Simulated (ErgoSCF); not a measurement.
# GeH3Cl (chlorogermane): levels of theory compared

We compute a comparison of 3 runs (UB3LYP5/STO-3G, SVWN3(Ergo)/def2-SV(P), KT1/6-311G) of GeH3Cl (chlorogermane). 

The calculation is run with ErgoSCF 3.8.

6 further runs of the same task are left out: 4 that didn't finish, 2 set aside as unsound or not needed.

## (1) The structure to begin with

GeH3Cl has 5 atoms, charge 0, and is taken as a singlet. As SMILES, `[Cl][GeH3]`. The coordinates come from a PBE0-D4/def2-TZVP relaxation.

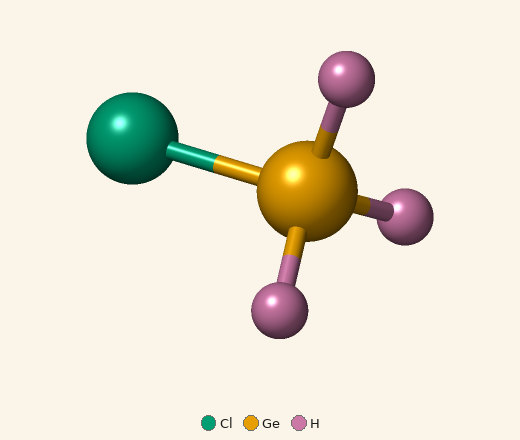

The structure, seen from a chosen angle (chlorine teal, germanium amber, hydrogen pink).

## (2) A single-point energy at UB3LYP5/STO-3G (run 1)

run.inp reads:

```
set_nthreads(1)
molecule_inline
Cl    -3.54474826    -0.04743213     1.21188136
Ge     0.30575769    -0.02626719    -0.11451740
H      0.30311207     1.24003828    -2.71761514
H      1.16974047    -2.78488939    -0.26569549
H      1.86043537     1.47946658     1.80790098
EOF
spin_polarization = 0
scf.starting_guess_disturbance = 0.02
scf.use_diagonalization = 1
tmpdir = "."
charge = 0
XC.type = "GC2"
scf.max_number_of_iterations = 150
basis = "STO-3G"
scf.force_unrestricted = 1
scf.output_mulliken_pop = 1
run "B3LYP"
```

Launch:

```
ergo run.inp
```

The log of the run:

```text
[...]
INDF Weighted mixed functional:
[...]
INSC Energy   1 =      -2486.16415243171
[...]
INDE E_LUMO =          0.13519602082
[...]
INSC Energy  15 =      -2509.86812080125  ( diff      0.000000000000000 )
[...]
RESC CONVERGED after  15 iterations.
RESC FINAL ENERGY:      -2509.86812080125
RESC FINAL <S2> =          0.00000000000
[...]
INSC SCF: dipole_moment_x [atomic units] =       0.99108626
INSC SCF: dipole_moment_y [atomic units] =       0.00543439
INSC SCF: dipole_moment_z [atomic units] =      -0.34146503
[...]
```

Run time: 6.3 s. Hardware: 1 thread of Arm Neoverse V1, shared host; peak memory 0.26 GiB.

## (3) A single-point energy at SVWN3(Ergo)/def2-SV(P) (Cartesian functions) (run 2)

run.inp reads:

```
set_nthreads(1)
basis = "def2-SV(P)"
use_6_d_functions = 1
scf.use_diagonalization = 1
XC.type = "Turbo"
scf.max_number_of_iterations = 100
scf.output_mulliken_pop = 1
tmpdir = "."
molecule_inline Angstrom
Cl      -1.875800      -0.025100       0.641300
Ge       0.161800      -0.013900      -0.060600
H        0.160400       0.656200      -1.438100
H        0.619000      -1.473700      -0.140600
H        0.984500       0.782900       0.956700
EOF
run "SVWN3"
```

The basis set def2-SV(P) is read from a file made from the Basis Set Exchange's data (not shown).

Launch:

```
ergo run.inp
```

The log of the run:

```text
[...]
INMA  use_6_d_functions := 1
[...]
INSC Energy   1 =      -1620.70777264462
[...]
INDE E_LUMO =         -0.06090520405
[...]
INSC Energy  28 =      -2535.03664182555  ( diff     -0.000000000006366 )
[...]
RESC CONVERGED after  28 iterations.
RESC FINAL ENERGY:      -2535.03664182555
[...]
INSC SCF: dipole_moment_x [atomic units] =       0.66695804
INSC SCF: dipole_moment_y [atomic units] =       0.00363329
INSC SCF: dipole_moment_z [atomic units] =      -0.22981123
[...]
```

Run time: 14 s. Hardware: 1 thread of Arm Neoverse V1, shared host; peak memory 0.26 GiB.

## (4) The excited states at KT1/6-311G (run 3)

mol.xyz reads:

```xyz
5

Cl    -1.875800    -0.025100     0.641300
Ge     0.161800    -0.013900    -0.060600
H      0.160400     0.656200    -1.438100
H      0.619000    -1.473700    -0.140600
H      0.984500     0.782900     0.956700
```

Launch:

```
ergo -m mol.xyz -e 'set_nthreads(1)' -e 'lr.max_iterations = 30' -e 'scf.max_number_of_iterations = 150' -e 'basis = "6-311G"' -e 'scf.output_mulliken_pop = 1' -e 'XC.type = "LMG"' -e 'tmpdir = "."' -e 'get_excited_state "KT1" 2'
```

The log of the run:

```text
[...]
INDF Weighted mixed functional:
[...]
INSC Energy   1 =      -1630.04721037957
[...]
ERDE Error in purification: Puri->info.converged() returned false.
ERDE get_dens_from_fock  (GetDensFromFock class) : error while getting density matrix; trying with diagonalization instead.
[...]
INDE PURIFICATION CONVERGED after 71 iterations
[...]
INDE PURIFICATION CONVERGED after 59 iterations
[...]
INDE PURIFICATION CONVERGED after 51 iterations
[...]
INDE PURIFICATION CONVERGED after 51 iterations
[...]
INDE E(LUMO) - E(HOMO) <=          0.26059964229 =          7.09127755578 eV
[...]
INSC Energy  16 =      -2545.61937914197  ( diff      0.000000000002728 )
[...]
RESC CONVERGED after  16 iterations.
RESC FINAL ENERGY:      -2545.61937914197
[...]
INSC SCF: dipole_moment_x [atomic units] =       0.99897687
INSC SCF: dipole_moment_y [atomic units] =       0.00545685
INSC SCF: dipole_moment_z [atomic units] =      -0.34419106
[...]
```

On the terminal:

```text
Step  1: ssize:   4 |r|=    0.0435933 shift=  0.227013
Step  2: ssize:   8 |r|=     0.012091 shift=  0.226023
Step  3: ssize:  12 |r|=   0.00498975 shift=  0.225909
Step  4: ssize:  16 |r|=   0.00203899 shift=  0.225884
STATE 1 TRANSITION MOMENT:           -0.0786138 ENERGY             6.146550 eV
STATE 2 TRANSITION MOMENT:            0.0745544 ENERGY             6.146647 eV
STATE 1 TRANSITION MOMENT:            -0.225529 ENERGY             6.146550 eV
STATE 2 TRANSITION MOMENT:            -0.244979 ENERGY             6.146647 eV
STATE 1 TRANSITION MOMENT:            -0.231993 ENERGY             6.146550 eV
STATE 2 TRANSITION MOMENT:             0.212894 ENERGY             6.146647 eV
Eigenvalue  1:     0.225881550 Tran.Mom.:     0.332963236
Eigenvalue  2:     0.225885115 Tran.Mom.:     0.333011868
Error in AllocatorManager destructor: not empty.
```

Wall time 16 s (1 thread of Arm Neoverse V1, shared host); peak memory 0.26 GiB.

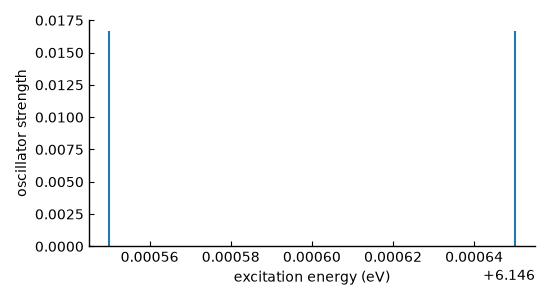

Vertical excitations as sticks.

The roots found:

```
excited state  energy (eV)  strength
            1        6.147    0.0167
            2        6.147    0.0167
```

## (5) The series

```
run                                         level  Cartesian functions  integration grid   energy (Eh)  dipole moment (D)  wall time
  1                                UB3LYP5/STO-3G                   no               GC2  -2509.868121               2.66      6.3 s
  2  SVWN3(Ergo)/def2-SV(P) (Cartesian functions)                  yes             Turbo  -2535.036642               1.79       14 s
  3                                    KT1/6-311G                   no               LMG  -2545.619379               2.69       16 s
```

## (6) Summary of results

```
                       quantity           value
            run 3: total energy  -2545.61938 Eh
           run 3: dipole moment          2.69 D
run 3: lowest excitation energy         6.15 eV
```

In words: The dipole moment (its size) runs from 1.79 D (SVWN3(Ergo)/def2-SV(P)) to 2.69 D (KT1/6-311G). The two ends differ in method and basis. Totals of different functionals can't be ranked against each other. In run 1 the basis is minimal, so the values are rough. All runs together took 36 s, the longest 16 s.
